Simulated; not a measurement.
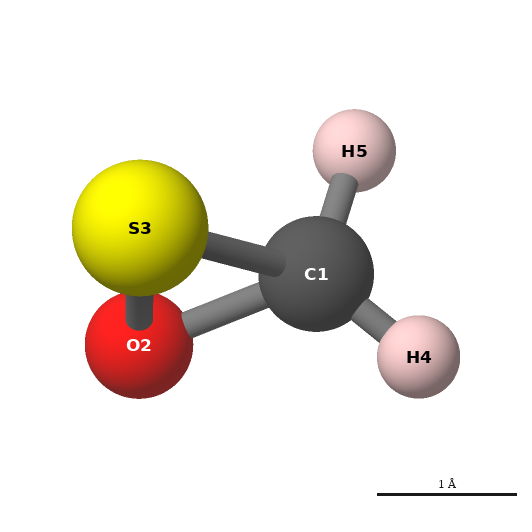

Simulated data, not a measurement (program: the program).

The view is orthographic, and the bar gives the scale. Geometry: atoms displaced at random (about 0.06 Å) from a stationary point of PBE0-D4.

Reconstruct the coordinates (Å) as seen: x to the right, y up, z towards the viewer, origin at the mean of the atomic positions.

```xyz
5
CH2OS
C    0.31  -0.02  -0.09
O   -0.97  -0.53  -0.34
S   -0.96   0.31   1.14
H    1.05  -0.62   0.03
H    0.58   0.87  -0.74
```

Run time: the PBE-D4/def2-TZVPP run behind this (5 atoms in its input) needed 0.95 s (wall time) on 2 threads (processor not recorded). The program was a development build.
